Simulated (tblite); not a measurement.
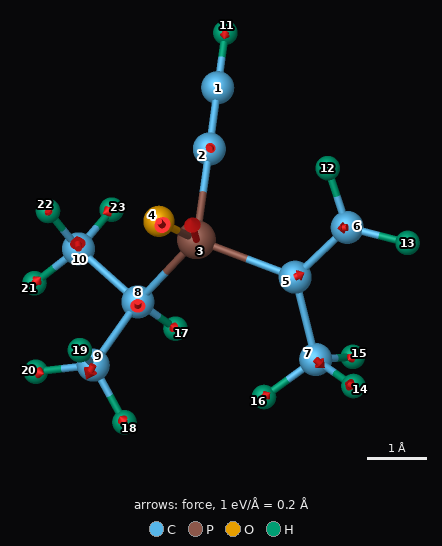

Starting geometry of C8H13OP with the computed forces as red arrows. Style: ball-and-stick. Shown at a tilt.

The calculation used tblite, GFN2-xTB geometry optimisation, gas phase. 

Question: Is this structure relaxed? If not, where do the atoms go?

Answer: It isn't relaxed: the largest force vector, on P3, is 4.15 eV/Å. The final displacements have little in common with the starting forces (cosine between the two patterns 0.07). After 197 geometry steps the energy has fallen by 0.735 eV. H12 moves most after the best rigid fit: 2.15 Å. Largest moves by element: H 2.15 Å, C 1.41 Å, O 0.71 Å, P 0.26 Å. Near-neighbour distances that change, for instance: P3–C8 1.790 → 1.853 Å, P3–O4 1.516 → 1.465 Å, C8–H17 1.125 → 1.094 Å, C10–H21 1.118 → 1.089 Å. Among the angles between lasting bonds that change: P3–C8–C9 114.7° → 107.2°, C2–P3–O4 107.4° → 114.0°, O4–P3–C5 108.8° → 115.1°. Among other motions, groups turn about P3–C5 by about 70°, C5–C7 by about 60°, C8–C9 by about 30°.
